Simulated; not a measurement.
Consider HfSeS (1T monolayer (Janus)).

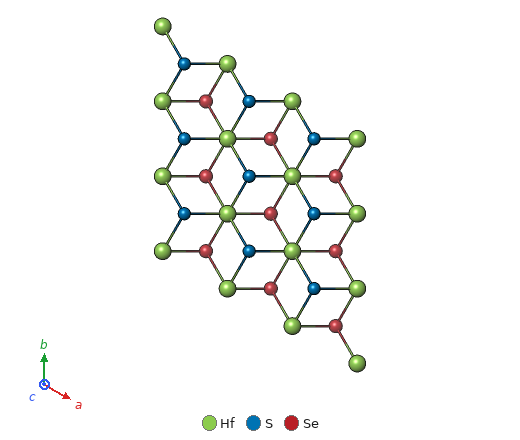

The structure (hafnium green, sulfur blue, selenium red). 3×3×1 cells are drawn. Some periodic images of atoms are drawn too.

The cell holds 3 atoms: 1 Hf, 1 S and 1 Se. Cell: a = 3.718 Å, b = 3.718 Å, c = 29.200 Å, α = 90.0°, β = 90.0°, γ = 120.0°. Vacuum lies along c.

```
Hf S Se
1.0
     3.71793    0.00000    0.00000
    -1.85897    3.21982    0.00000
     0.00000    0.00000   29.20000
Hf S Se
1 1 1
Direct
  0.00000 0.00000 0.50403
  0.33333 0.66667 0.55154
  0.66667 0.33333 0.44846
```

The structure was relaxed with PBE. The runs that relaxed it are not among those shown. Spin-orbit coupling is left out unless a run names it.

Gaps computed with an electronic-structure code without a self-energy: PBE 0.85 eV, HSE06 1.60 eV and PBE0 2.27 eV.

What gap should G0W0 on PBE give (6×6×1 mesh, 677 empty bands, screening to 90 eV, PAW set soft_1 files)?

About 1.89 eV: on its mesh the run moves the gap from 0.85 eV by +1.04 eV. Among the scalar-relativistic levels given, HSE06 is nearest (−0.29 eV). Bands and cutoff are finite, so the gap is not at the basis limit. The miss can reach some tenths of an eV and take either sign; the mesh is an error of its own. The mesh in the plane is coarse for a sheet; gap and any exciton binding can still move on denser ones. The many-body steps are scalar-relativistic: spin-orbit coupling is not in them.

Measured cost of this study's runs, whether or not they are used above (HfSeS, 3 atoms, k-mesh 6×6×1, cutoff 420 eV), all on 4 threads of Arm Neoverse V2, shared host:

| run | level | empty bands | screening cutoff | frequencies | wall time |
| --- | --- | --- | --- | --- | --- |
| SCF and bands | PBE | – | – | – | 5 s |
| G0W0 | PBE | 677 | 90 eV | contour deformation | 12 min |
| SCF and bands | HSE06 | – | – | – | 68 s |
| SCF and bands | PBE0 | – | – | – | 73 s |

[Paths, hosts, dates, memory and timing lines, banners, echoed tables and standing remarks are left out of the program output.]

[Logs are printed without paths, hosts, clocks, repeated set-up lines and the standing remarks that a program may print on its own settings, such as how far it seeks lower states.]

[Runs of the session that timed out or met a known fault of the program may be left out.]

[Cells called generated may have been cut or substituted from an entry of the Crystallography Open Database or the Materials Project.]

[Hosts, paths, dates, database ids (printed as entryN), source tags and the programs' standing remarks are cut or masked in the printed files.]
